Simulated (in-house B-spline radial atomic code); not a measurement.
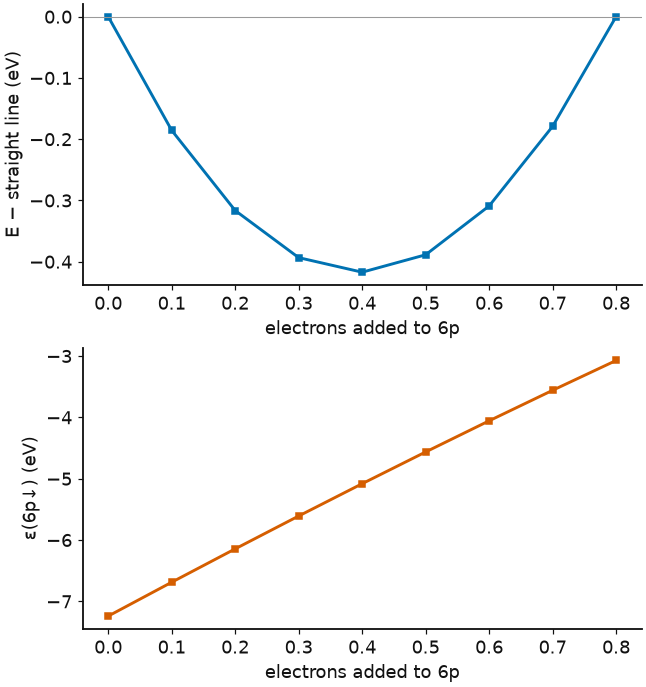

Theory: scalar-relativistic (spin-free one-electron X2C) CAM-B3LYP, spin-polarised, spherical fractional occupations, Fermi nucleus, basis-set limit (computed with an in-house B-spline radial code). The occupation of the 6p shell is varied from At ([Xe] 4f14 5d10 6s2 6p5 (high spin)) to At with charge -0.8 ([Xe] 4f14 5d10 6s2 6p5.8 (6p: 3 up, 2.8 down)), with spherical fractional occupations. The plot shows the total energy less the straight line between the end points, and the eigenvalue of 6p↓.

**Describe the curve.**

The curve is convex (below the straight line), with the largest deviation among the points computed, −0.42 eV, at 0.4. The eigenvalue, which is the slope of the energy (Janak's theorem), moves from −7.24 eV at 0 to −3.07 eV at 0.8. Convexity is the mark of the delocalisation error, which puts fractional charges too low; for p, d and f shells the spherical spreading of the fraction adds to it. One end point is itself fractional, so the deviation from the line between whole numbers would be larger. Exact exchange at spherical fractional occupations leaves self-interaction in partly filled shells, which adds to the curvature.

Time and hardware: 9 timed runs behind this needed 2.6 to 2.9 s of wall time each (median 2.8 s), on one thread (processor not recorded).
